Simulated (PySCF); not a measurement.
**Run report: C₂F₂ (charge +1), geometry relaxation**

The run: geometry relaxation of C₂F₂, charge +1, multiplicity 2. Method and program: HF/3-21G, UHF (PySCF 2.14.0).

The atoms were displaced at random from an optimised geometry. The geometry is that of the parent species in another charge or spin state.

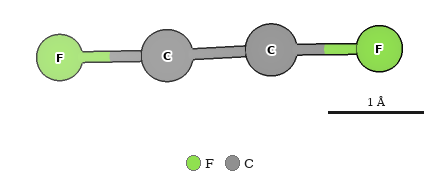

**Figure 1.** The input geometry (ball-and-stick view, seen at a tilt). Bond lengths as drawn: C–C 1.20 Å and C–F 1.24 Å.

## Input file (calc.py)
```python
import numpy
from pyscf import gto, scf, symm
from pyscf.hessian import thermo
from pyscf.geomopt.geometric_solver import kernel as optimise

system = gto.M(
    atom='F -0.120673 0.100963 1.827479; C -0.016129 0.004153 0.594126; C 0.100435 -0.044277 -0.599185; F 0.188574 -0.125384 -1.837722',
    verbose=3,
    max_memory=1860,
    basis='3-21g',
    charge=1,
    spin=1,
)

mf = scf.UHF(system)
mf.conv_tol = 1e-10
mf = mf.newton()
converged, mol_eq = optimise(mf, maxsteps=80)
print('converged:', converged)
print(mol_eq.tostring())

mf.reset(mol_eq)
system = mol_eq
mf.kernel()
e_final = mf.e_tot
print('E(%s) = %.9f' % ('HF', e_final))
hess = mf.Hessian().kernel()
modes = thermo.harmonic_analysis(system, hess)
print('frequencies (1/cm)', numpy.round(modes['freq_wavenumber'], 1))
symm.geom.TOLERANCE = 1e-3  # for the symmetry number
th = thermo.thermo(mf, modes['freq_au'], 298.15, 101325)
thermo.dump_thermo(system, th)
```

Hardware: 1 thread of Arm Neoverse V1, 24 GiB of memory available, shared host.

Command:
```bash
OMP_NUM_THREADS=1 python calc.py
```

## Log
```
#|     Arguments passed to driver run_optimizer():      |#
customengine              <pyscf.geomopt.geometric_solver.PySCFEngine object>
maxiter                   80
----------------------------------------------------------
Custom engine selected.
Bonds will be generated from interatomic distances less than 1.20 times sum of covalent radii
12 internal coordinates being used (instead of 12 Cartesians)
Internal coordinate system (atoms numbered from 1):
Distance 1-2
Distance 2-3
Distance 3-4
LinearAngleX 1-2-3
LinearAngleY 1-2-3
LinearAngleX 2-3-4
LinearAngleY 2-3-4
Translation-X 1-4
Translation-Y 1-4
Translation-Z 1-4
Rotation-A 1-4
Rotation-B 1-4
Rotation-C 1-4
<class 'geometric.internal.Distance'> : 3
<class 'geometric.internal.LinearAngle'> : 4
<class 'geometric.internal.TranslationX'> : 1
<class 'geometric.internal.TranslationY'> : 1
<class 'geometric.internal.TranslationZ'> : 1
<class 'geometric.internal.RotationA'> : 1
<class 'geometric.internal.RotationB'> : 1
<class 'geometric.internal.RotationC'> : 1
> ===== Optimization Info: ====
> Job type: Energy minimization
> Maximum number of optimization cycles: 80
> Initial / maximum trust radius (Angstrom): 0.100 / 0.300
> Convergence Criteria:
> Will converge when all 5 criteria are reached:
>  |Delta-E| < 1.00e-06
>  RMS-Grad  < 3.00e-04
>  Max-Grad  < 4.50e-04
>  RMS-Disp  < 1.20e-03
>  Max-Disp  < 1.80e-03
> === End Optimization Info ===

Geometry optimization cycle 1
Cartesian coordinates (Angstrom)
 Atom        New coordinates             dX        dY        dZ
   F  -0.120673   0.100963   1.827479    0.000000  0.000000  0.000000
   C  -0.016129   0.004153   0.594126    0.000000  0.000000  0.000000
   C   0.100435  -0.044277  -0.599185    0.000000  0.000000  0.000000
   F   0.188574  -0.125384  -1.837722    0.000000  0.000000  0.000000

WARN: Mole.unit (angstrom) is changed to Bohr

WARN: HOMO -0.22572937027165 >= LUMO -0.22572937027165

converged SCF energy = -272.583315502683  <S^2> = 0.75355209  2S+1 = 2.0035489
--------------- SecondOrderUHF_Scanner gradients ---------------
         x                y                z
0 F     0.0013549575    -0.0001826276    -0.0162422700
1 C     0.0000607073    -0.0021059663    -0.0068630612
2 C     0.0002903404     0.0016982556     0.0108268628
3 F    -0.0017060052     0.0005903383     0.0122784684
----------------------------------------------
cycle 1: E = -272.583315503  dE = -272.583  norm(grad) = 0.0243193
Step    0 : Gradient = 1.216e-02/1.630e-02 (rms/max) Energy = -272.5833155027
Hessian Eigenvalues: 5.00000e-02 5.00000e-02 5.00000e-02 ... 8.53730e-01 8.64363e-01 1.04839e+00

Geometry optimization cycle 2
Cartesian coordinates (Angstrom)
 Atom        New coordinates             dX        dY        dZ
   F  -0.119972   0.098657   1.843159    0.000701 -0.002306  0.015680
   C  -0.017690   0.009143   0.599049   -0.001561  0.004990  0.004923
   C   0.097184  -0.044304  -0.605990   -0.003251 -0.000027 -0.006805
   F   0.192685  -0.128040  -1.851521    0.004111 -0.002656 -0.013799
converged SCF energy = -272.583831579724  <S^2> = 0.75351503  2S+1 = 2.0035119
--------------- SecondOrderUHF_Scanner gradients ---------------
         x                y                z
0 F     0.0002676222     0.0004607436    -0.0019277437
1 C    -0.0011733033    -0.0012319937     0.0053553247
2 C     0.0014527358     0.0009814904    -0.0046796682
3 F    -0.0005470546    -0.0002102402     0.0012520872
----------------------------------------------
cycle 2: E = -272.58383158  dE = -0.000516077  norm(grad) = 0.00790306
Step    1 : Displace = 1.198e-02/1.587e-02 (rms/max) Trust = 1.000e-01 (=) Grad = 3.952e-03/5.619e-03 (rms/max) E (change) = -272.5838315797 (-5.161e-04) Quality = 0.991
Hessian Eigenvalues: 5.00000e-02 5.00000e-02 5.00000e-02 ... 7.78836e-01 8.57714e-01 1.21720e+00

Geometry optimization cycle 3
Cartesian coordinates (Angstrom)
 Atom        New coordinates             dX        dY        dZ
   F  -0.119285   0.097202   1.844051    0.000687 -0.001455  0.000892
   C  -0.017676   0.011706   0.598117    0.000014  0.002563 -0.000932
   C   0.095030  -0.044937  -0.605588   -0.002154 -0.000632  0.000402
   F   0.194139  -0.128516  -1.851882    0.001453 -0.000477 -0.000362
converged SCF energy = -272.583853742956  <S^2> = 0.75352615  2S+1 = 2.0035231
--------------- SecondOrderUHF_Scanner gradients ---------------
         x                y                z
0 F     0.0001574477     0.0004372636     0.0001846449
1 C    -0.0006828180    -0.0011949137     0.0002165023
2 C     0.0008049608     0.0010989757    -0.0001625874
3 F    -0.0002795905    -0.0003413256    -0.0002385598
----------------------------------------------
cycle 3: E = -272.583853743  dE = -2.21632e-05  norm(grad) = 0.0020796
Step    2 : Displace = 2.150e-03/2.732e-03 (rms/max) Trust = 1.414e-01 (+) Grad = 1.040e-03/1.393e-03 (rms/max) E (change) = -272.5838537430 (-2.216e-05) Quality = 1.368
Hessian Eigenvalues: 5.00000e-02 5.00000e-02 5.00000e-02 ... 8.57210e-01 9.08571e-01 1.35863e+00

Geometry optimization cycle 4
Cartesian coordinates (Angstrom)
 Atom        New coordinates             dX        dY        dZ
   F  -0.118814   0.095447   1.844440    0.000471 -0.001755  0.000388
   C  -0.016968   0.015314   0.597608    0.000708  0.003608 -0.000510
   C   0.092237  -0.046786  -0.605493   -0.002793 -0.001849  0.000095
   F   0.195753  -0.128520  -1.851856    0.001614 -0.000004  0.000026
converged SCF energy = -272.583867787871  <S^2> = 0.75353002  2S+1 = 2.0035269
--------------- SecondOrderUHF_Scanner gradients ---------------
         x                y                z
0 F     0.0001142006     0.0002628556     0.0009840468
1 C    -0.0003430435    -0.0008137700    -0.0019425596
2 C     0.0002830935     0.0008801600     0.0016360451
3 F    -0.0000542506    -0.0003292456    -0.0006775322
----------------------------------------------
cycle 4: E = -272.583867788  dE = -1.40449e-05  norm(grad) = 0.00311541
Step    3 : Displace = 2.787e-03/3.712e-03 (rms/max) Trust = 2.000e-01 (+) Grad = 1.558e-03/2.134e-03 (rms/max) E (change) = -272.5838677879 (-1.404e-05) Quality = 1.448
Hessian Eigenvalues: 4.99999e-02 5.00000e-02 5.00000e-02 ... 8.56969e-01 9.01951e-01 1.58721e+00

Geometry optimization cycle 5
Cartesian coordinates (Angstrom)
 Atom        New coordinates             dX        dY        dZ
   F  -0.119005   0.093934   1.844377   -0.000191 -0.001512 -0.000062
   C  -0.015320   0.019113   0.597509    0.001648  0.003799 -0.000098
   C   0.089579  -0.049824  -0.605528   -0.002657 -0.003038 -0.000035
   F   0.196953  -0.127768  -1.851661    0.001200  0.000752  0.000196
converged SCF energy = -272.583877265961  <S^2> = 0.75352908  2S+1 = 2.003526
--------------- SecondOrderUHF_Scanner gradients ---------------
         x                y                z
0 F     0.0000730746     0.0000382218     0.0007926068
1 C    -0.0000777504    -0.0002478023    -0.0018355277
2 C    -0.0000824606     0.0003925961     0.0015101345
3 F     0.0000871365    -0.0001830156    -0.0004672136
----------------------------------------------
cycle 5: E = -272.583877266  dE = -9.47809e-06  norm(grad) = 0.00260239
Step    4 : Displace = 3.075e-03/4.150e-03 (rms/max) Trust = 2.828e-01 (+) Grad = 1.301e-03/1.854e-03 (rms/max) E (change) = -272.5838772660 (-9.478e-06) Quality = 1.273
Hessian Eigenvalues: 4.38317e-02 5.00000e-02 5.00000e-02 ... 8.56489e-01 8.69410e-01 1.46146e+00

Geometry optimization cycle 6
Cartesian coordinates (Angstrom)
 Atom        New coordinates             dX        dY        dZ
   F  -0.119655   0.093837   1.844122   -0.000650 -0.000097 -0.000255
   C  -0.014091   0.020124   0.597746    0.001229  0.001011  0.000236
   C   0.089126  -0.051537  -0.605580   -0.000453 -0.001713 -0.000052
   F   0.196827  -0.126969  -1.851590   -0.000125  0.000799  0.000071
converged SCF energy = -272.583879513614  <S^2> = 0.7535261  2S+1 = 2.003523
--------------- SecondOrderUHF_Scanner gradients ---------------
         x                y                z
0 F     0.0000383889    -0.0000261277     0.0002298735
1 C    -0.0000163590    -0.0000055287    -0.0005819519
2 C    -0.0000818544     0.0000882368     0.0004640472
3 F     0.0000598245    -0.0000565804    -0.0001119688
----------------------------------------------
cycle 6: E = -272.583879514  dE = -2.24765e-06  norm(grad) = 0.00080194
Step    5 : Displace = 1.312e-03/1.764e-03 (rms/max) Trust = 3.000e-01 (+) Grad = 4.010e-04/5.822e-04 (rms/max) E (change) = -272.5838795136 (-2.248e-06) Quality = 1.227
Hessian Eigenvalues: 4.63893e-02 5.00000e-02 5.00000e-02 ... 8.40949e-01 8.57264e-01 1.28801e+00

Geometry optimization cycle 7
Cartesian coordinates (Angstrom)
 Atom        New coordinates             dX        dY        dZ
   F  -0.120077   0.094114   1.844001   -0.000421  0.000277 -0.000121
   C  -0.013599   0.019963   0.597893    0.000492 -0.000161  0.000148
   C   0.089422  -0.052030  -0.605582    0.000296 -0.000493 -0.000002
   F   0.196460  -0.126592  -1.851614   -0.000367  0.000377 -0.000024
converged SCF energy = -272.583879782818  <S^2> = 0.75352479  2S+1 = 2.0035217
--------------- SecondOrderUHF_Scanner gradients ---------------
         x                y                z
0 F     0.0000133954    -0.0000137211    -0.0000057614
1 C    -0.0000101819     0.0000190198    -0.0000018254
2 C    -0.0000174736     0.0000017500    -0.0000054112
3 F     0.0000142601    -0.0000070487     0.0000129980
----------------------------------------------
cycle 7: E = -272.583879783  dE = -2.69204e-07  norm(grad) = 4.03647e-05
```

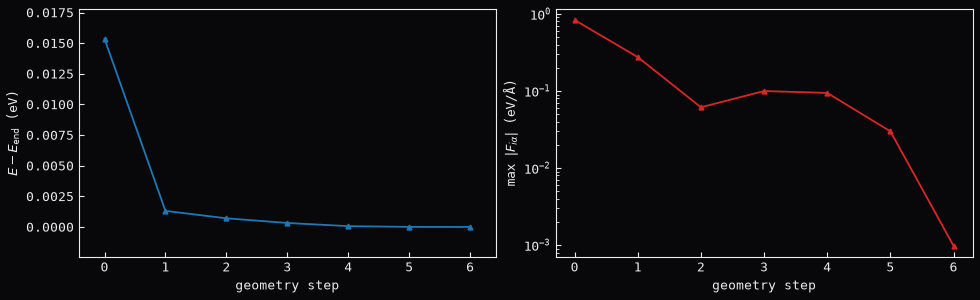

**Figure 2.** Progress of the relaxation, step by step (steps are counted from 0).

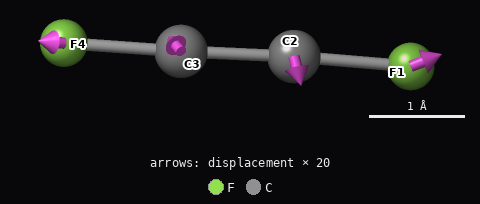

**Figure 3.** The starting structure with the displacements as pink arrows, magnified 20 times (ball-and-stick view, seen at a tilt). The two geometries are laid on each other by the best rigid fit. After 6 geometry steps the energy has fallen by 0.015 eV. The largest force component goes from 0.84 to 0.00098 eV/Å. F1 moves most after the best rigid fit: 0.018 Å. By element the largest moves are F 0.018 Å, C 0.016 Å. Distances before and after: C2–C3 1.200 → 1.210 Å, C3–F4 1.244 → 1.253 Å. Among the angles that change: F1–C2–C3 177.7° → 180.0°. (Atoms are counted from 1 in the order of the input.)

```
Step    6 : Displace = 5.400e-04/5.696e-04 (rms/max) Trust = 3.000e-01 (=) Grad = 2.018e-05/2.165e-05 (rms/max) E (change) = -272.5838797828 (-2.692e-07) Quality = 1.123
Hessian Eigenvalues: 4.63893e-02 5.00000e-02 5.00000e-02 ... 8.40949e-01 8.57264e-01 1.28801e+00
Converged! =D

converged: True
F          -0.12007652        0.09411392        1.84400118
C          -0.01359863        0.01996314        0.59789327
C           0.08942213       -0.05202976       -0.60558213
F           0.19646002       -0.12659230       -1.85161432

WARN: HOMO -0.223651550187655 >= LUMO -0.223651550187655

converged SCF energy = -272.583879782831  <S^2> = 0.75352465  2S+1 = 2.0035216
E(HF) = -272.583879783
frequencies (1/cm) [ 309.1  329.8  412.1  485.9  865.8 1576.4 2694.5]
temperature 298.1500 [K]
pressure 101325.00 [Pa]
Rotational constants [GHz] 266056003.26928 3.61131 3.61131
Symmetry number 2
Zero-point energy (ZPE) 0.01520 [Eh]   39916.939 [J/mol]
                           tot       elec      trans        rot        vib
Entropy [J/mol/K]       248.933      5.763    160.222     64.496     18.452
Cv [J/mol/K]             48.417      0.000     12.472      8.314     27.631
Cp [J/mol/K]             56.732      0.000     20.786      8.314     27.631
Internal energy [J/mol]                      3718.434   2478.956  43567.982
Internal energy [Eh]   -272.56493  -272.58388
Enthalpy [J/mol]                             6197.391   2478.956  43567.982
Enthalpy [Eh]          -272.56398
Gibbs free energy [J/mol]                  -41572.782 -16750.533  38066.449
Gibbs free energy [Eh] -272.59225
```

## Trajectory as extended XYZ (Å, eV, eV/Å), 7 frames, from step=0 to step=6
```
4
Properties=species:S:1:pos:R:3:forces:R:3 step=0 energy=-7417.36988
F    -0.1207    0.1010    1.8275   -0.0697   0.0094   0.8352
C    -0.0161    0.0042    0.5941   -0.0031   0.1083   0.3529
C     0.1004   -0.0443   -0.5992   -0.0149  -0.0873  -0.5567
F     0.1886   -0.1254   -1.8377    0.0877  -0.0304  -0.6314
4
Properties=species:S:1:pos:R:3:forces:R:3 step=1 energy=-7417.38393
F    -0.1200    0.0987    1.8432   -0.0138  -0.0237   0.0991
C    -0.0177    0.0091    0.5990    0.0603   0.0634  -0.2754
C     0.0972   -0.0443   -0.6060   -0.0747  -0.0505   0.2406
F     0.1927   -0.1280   -1.8515    0.0281   0.0108  -0.0644
4
Properties=species:S:1:pos:R:3:forces:R:3 step=2 energy=-7417.38453
F    -0.1193    0.0972    1.8441   -0.0081  -0.0225  -0.0095
C    -0.0177    0.0117    0.5981    0.0351   0.0614  -0.0111
C     0.0950   -0.0449   -0.6056   -0.0414  -0.0565   0.0084
F     0.1941   -0.1285   -1.8519    0.0144   0.0176   0.0123
4
Properties=species:S:1:pos:R:3:forces:R:3 step=3 energy=-7417.38491
F    -0.1188    0.0954    1.8444   -0.0059  -0.0135  -0.0506
C    -0.0170    0.0153    0.5976    0.0176   0.0418   0.0999
C     0.0922   -0.0468   -0.6055   -0.0146  -0.0453  -0.0841
F     0.1958   -0.1285   -1.8519    0.0028   0.0169   0.0348
4
Properties=species:S:1:pos:R:3:forces:R:3 step=4 energy=-7417.38517
F    -0.1190    0.0939    1.8444   -0.0038  -0.0020  -0.0408
C    -0.0153    0.0191    0.5975    0.0040   0.0127   0.0944
C     0.0896   -0.0498   -0.6055    0.0042  -0.0202  -0.0777
F     0.1970   -0.1278   -1.8517   -0.0045   0.0094   0.0240
4
Properties=species:S:1:pos:R:3:forces:R:3 step=5 energy=-7417.38523
F    -0.1197    0.0938    1.8441   -0.0020   0.0013  -0.0118
C    -0.0141    0.0201    0.5977    0.0008   0.0003   0.0299
C     0.0891   -0.0515   -0.6056    0.0042  -0.0045  -0.0239
F     0.1968   -0.1270   -1.8516   -0.0031   0.0029   0.0058
4
Properties=species:S:1:pos:R:3:forces:R:3 step=6 energy=-7417.38524
F    -0.1201    0.0941    1.8440   -0.0007   0.0007   0.0003
C    -0.0136    0.0200    0.5979    0.0005  -0.0010   0.0001
C     0.0894   -0.0520   -0.6056    0.0009  -0.0001   0.0003
F     0.1965   -0.1266   -1.8516   -0.0007   0.0004  -0.0007
```

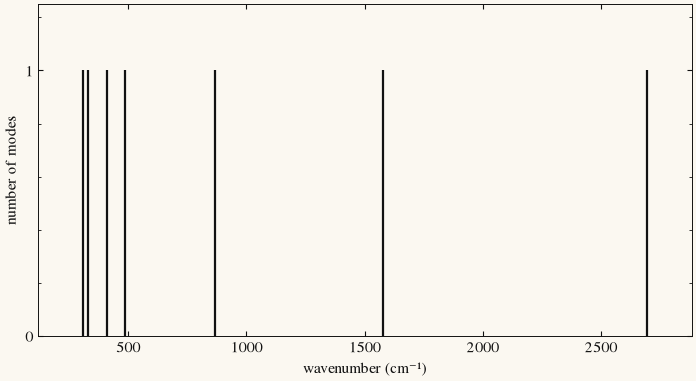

**Figure 4.** Harmonic vibrational wavenumbers from the force constants; neighbouring modes closer than 11 cm⁻¹ are counted in one stick. 7 modes from 309 to 2694 cm⁻¹, none imaginary.

## Results in brief

- outcome: converged
- total energy: −272.583880 hartree
- basis functions: 36
- ⟨S²⟩: 0.754
- zero-point energy: 0.015204 hartree
- wavenumbers, lowest and highest: 309 and 2694 cm⁻¹
- wall time: 3.9 s
- peak memory: 0.16 GiB

The record of the run, not the program, notes: dipole of an ion depends on the origin.
